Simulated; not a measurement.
# TiMoSe4: one candidate of a structure search, part 3 of 3

Where does this trial cell of TiMoSe4 go when cell and atoms are let free?

DFT PBE, scalar-relativistic, plane waves, PAW.

## (4) Relaxation on the finer mesh

The end of the coarse run is made exact in the group found at a tolerance of 0.06 Å and reduced to its primitive cell.

Contents of input.yaml:

```yaml
crystal:
  lattice:
    - [0.0, 3.9209688884, 3.9209688884]
    - [3.9209688884, 0.0, 3.9209688884]
    - [3.9209688884, 3.9209688884, 0.0]
  atoms:
    - { symbol: Ti, position: [0.0, 0.0, 0.0], spin: -1.35 }
    - { symbol: Mo, position: [0.25, 0.25, 0.25], spin: 2.45 }
    - { symbol: Se, position: [0.624893143, 0.624893143, 0.624893143] }
    - { symbol: Se, position: [0.125320571, 0.624893143, 0.624893143] }
    - { symbol: Se, position: [0.624893143, 0.624893143, 0.125320571] }
    - { symbol: Se, position: [0.624893143, 0.125320571, 0.624893143] }
basis:
  ecutwfc: 420
kpoints:
  mp_grid: { grid: [8, 8, 8] }
hamiltonian:
  xc: pbe
scf:
  occupations: { method: gaussian, width: 0.1 }
output:
  forces: true
  stress: true
  eigenvalues: true
  populations: true
  write_density: true
  write_potential: true
  elf: true
  volumetric_format: npy
magnetization:
  spin_polarized: true
relax:
  adjacent_minimum: "off"
  f_tol: 0.01
  max_steps: 80
  cell: { stress_tol: 0.05 }
```

Command:

```console
$ dft run input.yaml --threads 1 --pin off --max-ram 2560MiB --backend cpu --events-out ev --progress --plain --runs-dir out
```

The program printed:

```text
Warning: RAYON_NUM_THREADS=1 ignored (pool sized by the plan → 1); use --threads N
Engine: dft, x86_64-unknown-linux-gnu
Pseudopotentials: kind: paw
Pseudopotential: Ti, paw, valence charge 12, recommended cutoff 420 eV (normal), Ti.paw
Pseudopotential: Mo, paw, valence charge 14, recommended cutoff 420 eV (normal), Mo.paw
Pseudopotential: Se, paw, valence charge 16, recommended cutoff 420 eV (normal), Se.paw
Functional definition: PBE
  parameter kappa = 0.804
  parameter beta = 0.06672455060314922
  exchange = pbe_x(kappa = kappa, mu = beta*pi^2/3)
  correlation = pbe_c(beta = beta)
Crystal: 6 atoms, lattice volume = 120.562 Å³
Basis set: ecut = 420 eV, 2397 PW (Γ), exchange–correlation on 80×80×80 points (8 copies of the dense FFT grid, shifted against one another)
Bands: 57, of which v1, the nominal top of the filled ones, is band 45 counted from 1 (44 counted from 0)
Symmetry: 24 space group operations
Space group: F-43m (ITA 216), of the structure as read, at distance tolerance 4.9e-5 Å
Magnetic group: BNS 216.74 (UNI 1576), of the structure as read, at distance tolerance 4.9e-5 Å
k-points: 29 of 512 (time reversal used)
Non-local potential: Ti, projectors of the file, l = 0: 3, l = 1: 2, l = 2: 3, l = 3: 1
Non-local potential: Mo, projectors of the file, l = 0: 3, l = 1: 2, l = 2: 2, l = 3: 1
Non-local potential: Se, projectors of the file, l = 0: 2, l = 1: 2, l = 2: 3, l = 3: 1
PAW form: soft (Blöchl's): semilocal exchange-correlation on the pseudo side does not see the compensation charge
PAW one-centre angular grid: Ti, 590 points (default); XC on 64 Gauss nodes
PAW one-centre angular grid: Mo, 590 points (default); XC on 64 Gauss nodes
PAW one-centre angular grid: Se, 590 points (default); XC on 64 Gauss nodes
Initial density: superposition of atomic densities (chi_scale 0.1, normalization cell, long waves kept (reshape's long-wave potential 0.00 eV rms))
Starting moments: Σ|m| = 3.8 μB on 2 of 6 sites
Initial wavefunctions: pseudopotential atomic-orbital guess
Functional: x = pbe(κ = 0.804, μ = 0.2195149727645171), c = pbe(β = 0.06672455060314922)
SCF iter   1: F=—  HF=-29326.891622 eV  |F-HF|=—  |Δ(HF+E_count)|=         —  Δρ=4.42e-2 (↑3.46e-2 ↓4.42e-2)  dr2=1.73e1  dr2_m=7.37e-2  M=0.624 μB ∫|m|=3.835 μB  β_m=0.30  ethr=3.10e-3  ⟨swp⟩=6.4  Hψ=12165  notcnv=0  defer=1
Mixer restart at iter 1: flushing history
preconditioner: auto → Kerker (q_TF=auto, 2.599 Å⁻¹)  [metal: Δε(μ)=0.003 eV  Ē_g=7.300 eV  σ=0.100 eV  W_gap=0.02  n_scr=26 (ndim 8)  ℏωp=19.7 eV  f_vac=0.000  D(μ)=7.86/eV (n_scr^D=64)]
spin=Collinear: Kerker preconditioning applied to the charge; magnetization (m = ρ↑ − ρ↓) channel mixes plain (no charge-response kernel on spin).
SCF iter   2: F=—  HF=-29326.949832 eV  |F-HF|=—  |Δ(HF+E_count)|=   5.82e-2  Δρ=2.59e-2 (↑2.09e-2 ↓2.59e-2)  dr2=7.46e0  dr2_m=2.22e-2  M=0.599 μB ∫|m|=3.865 μB  β_m=0.51  ethr=3.10e-3  ⟨swp⟩=2.7  Hψ=5701  notcnv=0  defer=145
SCF iter   3: F=—  HF=-29325.798463 eV  |F-HF|=—  |Δ(HF+E_count)|=    1.15e0  Δρ=8.55e-3 (↑6.31e-3 ↓8.55e-3)  dr2=3.96e-1  dr2_m=7.69e-3  M=0.594 μB ∫|m|=3.917 μB  β_m=0.68  ethr=3.10e-3  ⟨swp⟩=2.8  Hψ=4851  notcnv=0  defer=132
SCF iter   4: F=—  HF=-29325.901828 eV  |F-HF|=—  |Δ(HF+E_count)|=   1.03e-1  Δρ=7.59e-3 (↑4.51e-3 ↓7.59e-3)  dr2=2.20e-1  dr2_m=9.40e-3  M=0.737 μB ∫|m|=3.904 μB  β_m=0.84  ethr=4.40e-4  ⟨swp⟩=2.3  Hψ=5390  notcnv=0  defer=123
SCF iter   5: F=—  HF=-29326.009329 eV  |F-HF|=—  |Δ(HF+E_count)|=         —  Δρ=4.15e-3 (↑4.15e-3 ↓4.00e-3)  dr2=1.03e-2  dr2_m=1.63e-2  M=1.052 μB ∫|m|=4.084 μB  β_m=0.84  ethr=2.45e-4  ⟨swp⟩=2.4  Hψ=6291  notcnv=0  defer=121
Mixer restart at iter 5: flushing history
SCF iter   6: F=—  HF=-29326.008665 eV  |F-HF|=—  |Δ(HF+E_count)|=   6.65e-4  Δρ=2.57e-3 (↑1.91e-3 ↓2.57e-3)  dr2=1.56e-3  dr2_m=4.81e-3  M=1.132 μB ∫|m|=4.198 μB  β_m=0.92  ethr=1.15e-5  ⟨swp⟩=2.3  Hψ=5515  notcnv=0  defer=117
SCF iter   7: F=—  HF=-29326.011067 eV  |F-HF|=—  |Δ(HF+E_count)|=   2.40e-3  Δρ=1.27e-3 (↑8.27e-4 ↓1.27e-3)  dr2=5.26e-4  dr2_m=1.02e-3  M=1.196 μB ∫|m|=4.264 μB  β_m=0.96  ethr=1.73e-6  ⟨swp⟩=2.0  Hψ=6240  notcnv=0  defer=118
SCF iter   8: F=—  HF=-29326.011847 eV  |F-HF|=—  |Δ(HF+E_count)|=   7.79e-4  Δρ=5.10e-4 (↑3.25e-4 ↓5.10e-4)  dr2=2.71e-4  dr2_m=1.33e-4  M=1.252 μB ∫|m|=4.316 μB  β_m=0.94  ethr=5.84e-7  ⟨swp⟩=2.0  Hψ=5972  notcnv=0  defer=119
SCF iter   9: F=—  HF=-29326.011958 eV  |F-HF|=—  |Δ(HF+E_count)|=   1.11e-4  Δρ=2.56e-4 (↑1.75e-4 ↓2.56e-4)  dr2=1.64e-4  dr2_m=2.73e-5  M=1.275 μB ∫|m|=4.329 μB  β_m=0.97  ethr=3.01e-7  ⟨swp⟩=2.0  Hψ=5882  notcnv=0  defer=119
SCF iter  10: F=—  HF=-29326.012030 eV  |F-HF|=—  |Δ(HF+E_count)|=   7.23e-5  Δρ=1.63e-4 (↑4.68e-5 ↓1.63e-4)  dr2=6.11e-5  dr2_m=7.38e-6  M=1.283 μB ∫|m|=4.332 μB  β_m=0.99  ethr=1.82e-7  ⟨swp⟩=2.0  Hψ=5813  notcnv=0  defer=119
SCF iter  11: F=—  HF=-29326.012024 eV  |F-HF|=—  |Δ(HF+E_count)|=   6.08e-6  Δρ=1.50e-4 (↑3.41e-5 ↓1.50e-4)  dr2=4.57e-5  dr2_m=5.76e-6  M=1.281 μB ∫|m|=4.335 μB  β_m=0.99  ethr=6.79e-8  ⟨swp⟩=2.0  Hψ=5888  notcnv=0  defer=119
SCF iter  12: F=—  HF=-29326.012031 eV  |F-HF|=—  |Δ(HF+E_count)|=   6.85e-6  Δρ=7.20e-5 (↑1.91e-5 ↓7.20e-5)  dr2=1.16e-5  dr2_m=1.45e-6  M=1.283 μB ∫|m|=4.335 μB  β_m=1.00  ethr=5.08e-8  ⟨swp⟩=2.0  Hψ=4210  notcnv=0  defer=119
SCF iter  13: F=—  HF=-29326.012031 eV  |F-HF|=—  |Δ(HF+E_count)|=   6.96e-7  Δρ=1.55e-5 (↑1.91e-6 ↓1.55e-5)  dr2=4.42e-7  dr2_m=6.97e-8  M=1.285 μB ∫|m|=4.335 μB  β_m=0.97  ethr=1.29e-8  ⟨swp⟩=2.0  Hψ=4549  notcnv=0  defer=119
SCF iter  14: F=—  HF=-29326.012031 eV  |F-HF|=—  |Δ(HF+E_count)|=   4.68e-8  Δρ=1.99e-6 (↑5.89e-7 ↓1.99e-6)  dr2=6.83e-9  dr2_m=1.30e-9  M=1.285 μB ∫|m|=4.335 μB  β_m=0.98  ethr=4.91e-10  ⟨swp⟩=2.1  Hψ=5868  notcnv=0  defer=119
SCF iter  15: F=-29326.012031 eV  HF=-29326.012031 eV  |F-HF|=1.29e-9  |Δ(HF+E_count)|=  5.09e-11  Δρ=5.82e-7 (↑2.57e-7 ↓5.82e-7)  dr2=1.41e-9  dr2_m=8.57e-11  M=1.285 μB ∫|m|=4.335 μB  ethr=7.59e-12  ⟨swp⟩=9.7  Hψ=19927  notcnv=0
SCF 1 converged in 15 iterations: F = -29326.012031 eV  dr2 = 1.41e-9
relax step   1: F+E_penalty+E_count = -29326.01203148 eV  Δ(F+E_penalty+E_count) = +0.000e0 eV  max|allowed force component| = 1.636e-2 eV/Å  Δτ_max = 0.0000 Å  P = +0.335 GPa  Ω = 120.562 Å³  (15 SCF iters, dr2 threshold 1.00e-7 eV, accepted)
[... 20 lines left out ...]
relax step   2: F+E_penalty+E_count = -29326.01283178 eV  Δ(F+E_penalty+E_count) = -8.003e-4 eV  max|allowed force component| = 1.365e-2 eV/Å  Δτ_max = 0.0023 Å  P = +0.021 GPa  Ω = 121.342 Å³  energy of the carried Pulay correction = -8.519e-5 eV  (11 SCF iters, dr2 threshold 2.81e-7 eV, accepted)
[... 14 lines left out ...]
relax step   3: F+E_penalty+E_count = -29326.01287982 eV  Δ(F+E_penalty+E_count) = -4.804e-5 eV  max|allowed force component| = 1.301e-3 eV/Å  Δτ_max = 0.0012 Å  P = -0.005 GPa  Ω = 121.412 Å³  energy of the carried Pulay correction = -9.271e-5 eV  (9 SCF iters, dr2 threshold 1.16e-8 eV, accepted)
[... 13 lines left out ...]
relax step   4: F+E_penalty+E_count = -29326.01296944 eV  Δ(F+E_penalty+E_count) = -8.962e-5 eV  max|allowed force component| = 1.296e-3 eV/Å  Δτ_max = 0.0000 Å  P = -0.005 GPa  Ω = 121.412 Å³  stress off target by 5.11e-3 GPa  SCF on the basis re-selected at this cell (its energy is not comparable with the rows above)  (9 SCF iters)
basis re-selected at this cell: Δ(F+E_penalty+E_count) = -8.962e-5 eV, ΔP = -0.000 GPa vs the last step (what re-selecting the basis moved, of the pressure what is left beyond the Pulay correction that the steps carried, after the strain that the cell walked since its last selection, with what the two solves' SCF thresholds leave and, on support functions, any second-order correction that the steps lacked; it is no measure of the basis error at this ecutwfc). This SCF's stress stands 5.11e-3 GPa from its target on what of the cell is left free (relax.cell.stress_tol is 5.00e-2 GPa) and its largest allowed force component is 1.30e-3 eV/Å (relax.f_tol is 1.00e-2 eV/Å): within both
SCF converged after 9 iterations
Magnetization: 1.3257 μB (45.6629 up, 44.3371 down)
Absolute magnetization: 4.4240 μB (∫|ρ↑−ρ↓|, with the PAW one-centre terms)
Spin contamination: 1.3876 ħ² per cell (⟨S²⟩ above its minimum at these occupations)
Per-site moments (μB) at R_I (Å): [(-1.3389344355768995, 1.3444062835921533), (2.57341896393755, 1.3440345242185456), (-0.00591578928106444, 1.144610954930013), (-0.005915789281064114, 1.144610954930013), (-0.005915789281064389, 1.1446109549300132), (-0.005915789281064548, 1.144610954930013)]
Free energy (F): -29326.012969 eV
Harris-Foulkes:  -29326.012969 eV  (|F-HF|=1.09e-11)
Internal energy: -29325.977537 eV  (E = F + TS)
E sigma→0 (E₀):  -29325.995253 eV
Entropy (-TS):   -0.035432 eV (-5.905 meV/atom)
Fermi energy:    12.789192 eV
--- Per-component energies (eV) ---
  E_band       = -1653.906328
  E_kinetic    = 1180.084222
  E_local      = -10650.101765  (includes V_loc(G=0)·N_el)
  E_nonlocal   = -2216.213755
  E_hartree    = 5110.395756
  E_xc         = -693.606802
  E_vxc        = -738.044426  (∫ρ·V_xc dr)
  E_paw        = -11900.528635  (= ΣΔE_a)
  E_vpaw       = 549.580029  (= ΣTr[D̂ρ^β])
  E_aug_tail   = -0.002153  (compensation charges beyond the density's cutoff)
  E_ewald      = -10156.004404
  E_smearing   = -0.035432  (= −TS)
  E_closure    = -0.000000  (closes the sum)
  Σ components = -29326.012969   (vs F -29326.012969, Δ=0.00e0)
--- Forces (eV/Å), atoms counted from 1 ---
  atom   1  Ti     0.00000000    -0.00000000     0.00000000
  atom   2  Mo    -0.00000000     0.00000000    -0.00000000
  atom   3  Se    -0.00129578    -0.00129578    -0.00129578
  atom   4  Se    -0.00129578     0.00129578     0.00129578
  atom   5  Se     0.00129578     0.00129578    -0.00129578
  atom   6  Se     0.00129578    -0.00129578     0.00129578
  max |Σ_I F_I| component: 1.91e-17 eV/Å
--- Stress (GPa, compression-positive) ---
       -0.005106       0.000000       0.000000
        0.000000      -0.005106       0.000000
        0.000000       0.000000      -0.005106
  P = ⅓ Tr σ = -0.0051 GPa (-0.051 kbar)
--- Band table (eV; the first three rows and the last of 58) ---
  k-point 0 ↑: bands = ["-48.8173", "-44.1089", "-36.2716", "-36.2532", "-36.2532", "-36.2532", "-36.2441", "-36.2441", "-36.2328", "-36.2328", "-36.2328", "-36.2150", "-36.2150", "-36.2150", "-36.1753", "-36.1753", "-36.1753", "-36.1719", "-36.1719", "-36.1668", "-36.1668", "-36.1668", "-22.9895", "-22.9895", "-22.9895", "-20.3685", "-20.3685", "-20.3685", "-4.1530", "0.0639", "0.0639", "0.0639", "3.8739", "6.3067", "6.3067", "6.3067", "7.4689", "7.4689", "10.9107", "11.8290", "11.8290", "11.8290", "12.7938", "12.7938", "13.8809", "13.8809", "13.8809", "14.1969", "14.1969", "14.1969", "14.5080", "14.5080", "15.0650", "15.0650", "15.0650", "15.5001", "15.5001"]
[... 3 lines left out ...]
--- Relaxed structure (3 steps of the walk, 3 accepted, 1 SCFs on fresh bases) ---
  F+E_penalty+E_count = -29326.01296944 eV   max|allowed force component| = 1.296e-3 eV/Å   (the final SCF, on the basis selected at the relaxed cell)
  cell:  # Å, volume = 121.4116 Å³
    - [-1.3961319370133916e-32, 3.930158326221586, 3.930158326221586]
    - [3.930158326221586, -9.885021743817444e-33, 3.930158326221586]
    - [3.930158326221586, 3.930158326221586, -1.4368949132765563e-32]
  atoms:
    - { symbol: Ti, position: [-1.6129974128443257e-20, 1.1521410091745332e-20, -1.1521410091744351e-20] }
    - { symbol: Mo, position: [0.25, 0.25, 0.25] }
    - { symbol: Se, position: [0.6248098639739418, 0.6248098639739418, 0.6248098639739418] }
    - { symbol: Se, position: [0.12557040807817454, 0.6248098639739418, 0.6248098639739419] }
    - { symbol: Se, position: [0.6248098639739418, 0.6248098639739418, 0.12557040807817454] }
    - { symbol: Se, position: [0.6248098639739418, 0.12557040807817454, 0.6248098639739419] }
--- Löwdin populations: 6 sites ---
  site symbol       q [e]    m [muB]
     0     Ti     11.4072    -1.5702
     1     Mo     13.8888     2.9329
     2     Se     16.0461    -0.0041
     3     Se     16.0461    -0.0041
     4     Se     16.0461    -0.0041
     5     Se     16.0461    -0.0041
  spilling = 0.005774 (of n_electrons = 90.000000)
```

Run time: 5 min. Hardware: 1 thread of Intel Xeon Platinum 8259CL at 2.50GHz (Skylake/Cascade Lake), shared host; peak memory 0.66 GiB.

Relaxation path:

| step | E - E(step 1) (eV/cell) | largest force component (eV/Å) | pressure (GPa) | volume (Å³) |
| --- | --- | --- | --- | --- |
| 1 | 0.0000 | 0.0164 | 0.34 | 120.56 |
| 2 | -0.0008 | 0.0136 | 0.02 | 121.34 |
| 3 | -0.0008 | 0.0013 | 0.00 | 121.41 |
| 4 | -0.0009 | 0.0013 | -0.01 | 121.41 |

Step 1 is the start. Step 4 repeats the geometry before it on a plane-wave basis chosen anew for that cell, so its energy need not be comparable with the rows above.

Lengths and angles in the start's conventional setting:

|  | before | after | change |
| --- | --- | --- | --- |
| a (Å) | 7.842 | 7.860 | +0.2 % |
| b (Å) | 7.842 | 7.860 | +0.2 % |
| c (Å) | 7.842 | 7.860 | +0.2 % |
| volume (Å³/atom) | 20.09 | 20.24 | +0.7 % |
| shortest distance (Å) | 2.770 | 2.775 | +0.2 % |
| space group (0.01 Å) | F-43m | F-43m | same |

Forces and stress were held to the start's 24 operations: a distortion of lower symmetry was not tested.

Site by site:

```csv
atom,moment in the atom's sphere (μB),Löwdin electrons
Ti1,-1.34,11.41
Mo2,2.57,13.89
Se3,-0.01,16.05
Se4,-0.01,16.05
Se5,-0.01,16.05
Se6,-0.01,16.05
```

The Löwdin counts miss 0.52 of the 90 electrons, which the atomic orbitals do not span, so they are no charges.

The maps below are laid out on this run's own conventional cell (a, b, c = 7.860, 7.860, 7.860 Å).

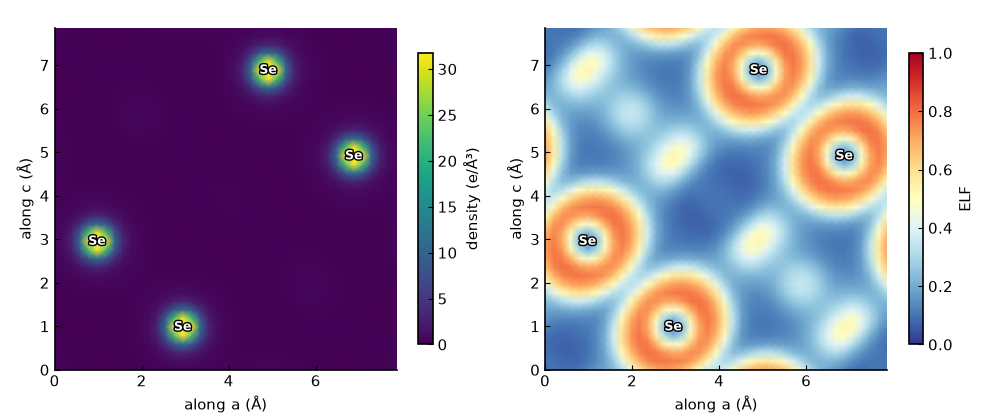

Density (left) and ELF (right) in a lattice plane of the grid's cell (edges 7.86 and 7.86 Å, at 0.125 of the third edge), which holds Se. Only atoms in the plane are labelled; the density scale stops at 31.76 e/Å³. Both are smooth fields of the valence electrons: close to the nuclei they are not physical.

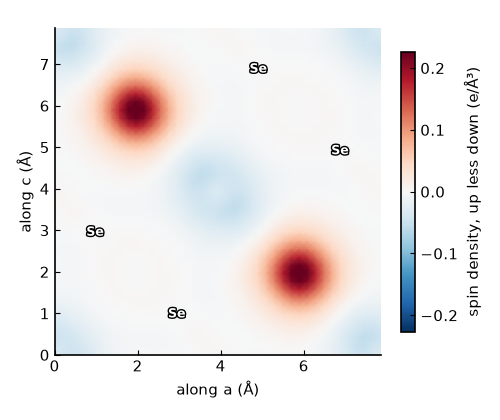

Spin density in a lattice plane of the grid's cell (edges 7.86 and 7.86 Å, at 0.125 of the third edge), which holds Se.

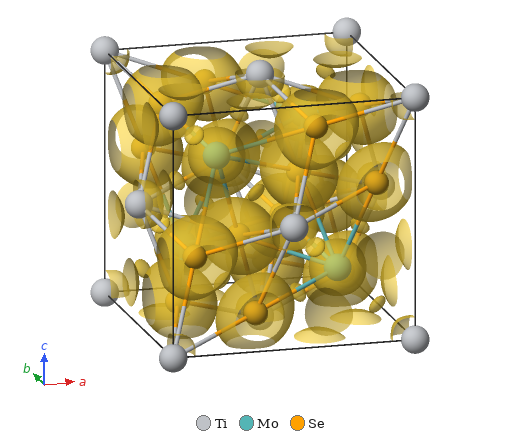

Surface of ELF = 0.47, drawn in one cell.

Maxima of ELF outside the ion cores: 0.80 beside Se, off the lines to its neighbours, 0.8 Å from Se; 0.53 between the atoms, 1.7 Å from Mo.

## (5) What came out

The summary covers parts 1 to 3. Changes of volume or cell count from the first structure of part 1.

```
                              quantity                                                                      value
symmetry at the end (tolerance 0.05 Å)                                                space group F-43m (No. 216)
                     conventional cell  a = 7.860 Å, b = 7.860 Å, c = 7.860 Å, α = 90.00°, β = 90.00°, γ = 90.00°
                                volume                                                              20.24 Å³/atom
              energy over the elements                                                              +1.00 eV/atom
                       gap on the mesh                                                               none (metal)
                          total moment                                                               1.33 μB/cell
```

The space group F-43m (No. 216) is kept, and the volume per atom shrinks by 11.0 % from the first guess. With a positive formation energy it can't be a ground state. No finished test with a distortion of lower symmetry is shown, so the end may be a saddle point. Other magnetic orders were not searched.
